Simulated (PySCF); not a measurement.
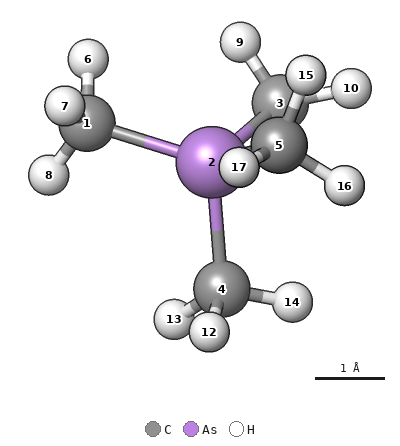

Fig. 1: The input geometry (ball-and-stick view, seen at a tilt; atoms are numbered from 1 in the order of the input).

## C$_{4}$H$_{12}$As (charge +1): NMR shielding calculation

C$_{4}$H$_{12}$As (tetramethylarsonium), charge +1, SMILES C[As+](C)(C)C, computed with GIAO PBE/pcSseg-1 NMR shielding, non-relativistic, gas phase (PySCF 2.14.0).

The geometry comes from this level: GFN2-xTB, MD frame at 7476 fs, 300 K. Figures and captions count atoms from 1; the log counts them from 0 in places.

### Input
```
{"job": {"kind": "nmr", "xc": "PBE", "basis": "pcSseg-1", "pop": false}, "charge": 1, "multiplicity": 1}
C      2.289055     0.369070     2.300747
As     2.559317    -0.003188     0.444934
C      3.980927     1.197726    -0.127441
C      1.063893     0.579488    -0.546185
C      2.948995    -1.844438    -0.206495
H      3.197415     0.797444     2.676525
H      2.209262    -0.631061     2.760001
H      1.442577     0.935428     2.425301
H      4.503674     1.188009     0.788537
H      4.555496     0.621231    -0.918961
H      3.709636     2.219237    -0.448003
H      0.288027    -0.250110    -0.613296
H      0.477696     1.434200    -0.175252
H      1.397139     0.786454    -1.560508
H      3.972740    -2.279888    -0.070846
H      2.880602    -1.711865    -1.325926
H      2.266646    -2.638576     0.216416
```

The first line tells a small driver script what to run in PySCF; the rest is the geometry in Å.

Run on 1 CPU thread, shared host.

Launch command:
```bash
OMP_NUM_THREADS=1 python <driver script> task.json out
```

### What the program printed
```
coarse grid: 57720 points
cycle   1  E = -2394.2974993546  dE = -4.706e-01  |g| = 1.152e+00  |ddm| = 3.570e+00
cycle   2  E = -2394.0794576973  dE =  2.180e-01  |g| = 1.503e+00  |ddm| = 1.712e+00
cycle   3  E = -2394.4366655590  dE = -3.572e-01  |g| = 1.708e-01  |ddm| = 1.286e+00
cycle   4  E = -2394.4424108919  dE = -5.745e-03  |g| = 5.652e-02  |ddm| = 2.230e-01
cycle   5  E = -2394.4432845364  dE = -8.736e-04  |g| = 1.561e-02  |ddm| = 6.647e-02
cycle   6  E = -2394.4433445441  dE = -6.001e-05  |g| = 4.019e-03  |ddm| = 1.720e-02
cycle   7  E = -2394.4433487301  dE = -4.186e-06  |g| = 1.515e-03  |ddm| = 5.259e-03
final grid: 122376 points
cycle   8  E = -2394.4433431948  dE =  8.432e-07  |g| = 2.423e-03  |ddm| = 3.813e-03
cycle   9  E = -2394.4433401079  dE =  3.087e-06  |g| = 4.149e-03  |ddm| = 5.485e-03
cycle  10  E = -2394.4433446416  dE = -4.534e-06  |g| = 4.272e-04  |ddm| = 3.622e-03
cycle  11  E = -2394.4433446841  dE = -4.255e-08  |g| = 2.551e-05  |ddm| = 3.406e-04
cycle  12  E = -2394.4433446842  dE = -1.319e-10  |g| = 4.469e-06  |ddm| = 1.862e-05
```

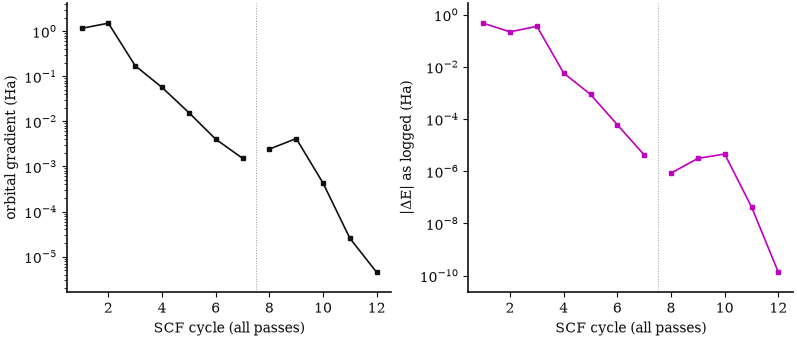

Fig. 2: Convergence of the self-consistent field: orbital gradient and size of the energy change against the SCF cycle. The dotted line marks the change from a coarse to the final integration grid. The first 7 cycles use a coarse grid, the final grid takes over at cycle 8, and the field converges after 12 cycles in all.

```
converged SCF energy = -2394.4433446842

GIAO shielding tensors (ppm)
atom      isotropic    diamagn.    paramagn.     s11        s22        s33       span
  0 C      169.534     250.766     -81.231    148.768    162.183    197.652     48.884
  1 As    1156.947    2883.473   -1726.526   1094.130   1136.363   1240.350    146.220
  2 C      160.684     248.127     -87.443    146.633    149.640    185.778     39.145
  3 C      166.388     258.822     -92.434    147.919    162.557    188.688     40.769
  4 C      153.397     248.725     -95.328    132.542    141.600    186.049     53.508
  5 H       30.045      27.134       2.911     24.257     27.973     37.905     13.648
  6 H       29.103      29.181      -0.078     23.260     26.737     37.311     14.051
  7 H       30.902      34.217      -3.315     24.899     28.674     39.133     14.234
  8 H       30.676      26.109       4.567     24.592     29.144     38.291     13.699
  9 H       28.526      24.673       3.852     22.886     26.590     36.101     13.215
 10 H       28.601      27.512       1.089     24.015     25.744     36.043     12.027
 11 H       28.535      35.561      -7.026     23.168     25.845     36.591     13.423
 12 H       29.122      34.094      -4.972     24.067     25.815     37.486     13.419
 13 H       29.810      34.063      -4.252     24.399     27.137     37.896     13.497
 14 H       28.034      23.960       4.075     23.535     24.867     35.701     12.166
 15 H       28.564      30.113      -1.549     23.354     26.156     36.183     12.829
 16 H       27.976      29.995      -2.019     22.991     24.884     36.052     13.060
```

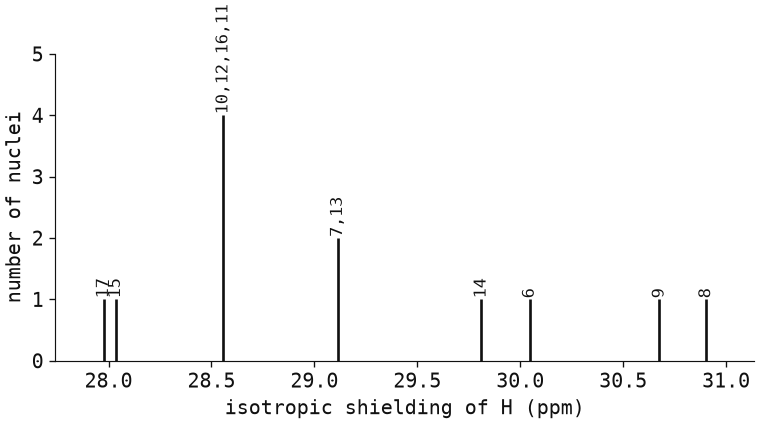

Fig. 3: Isotropic shieldings of the hydrogen nuclei in this fixed geometry, labelled by atom number; shielding grows to the right, so chemical shift grows to the left. The least shielded is H17 (28.0 ppm), the most shielded H8 (30.9 ppm).

### Summary

- outcome: converged
- total energy: −2394.443345 hartree
- HOMO: −12.77 eV
- LUMO: −5.43 eV
- isotropic shielding, C: 153.4 to 169.5 ppm
- isotropic shielding, As: 1156.9 ppm
- isotropic shielding, H: 28.0 to 30.9 ppm
- wall time: 25 s
- peak memory: 0.74 GiB

Spin–orbit coupling is left out, which matters for the heavy atoms.

Hardware used: one thread of Arm Neoverse V2. The machine was shared with other jobs.
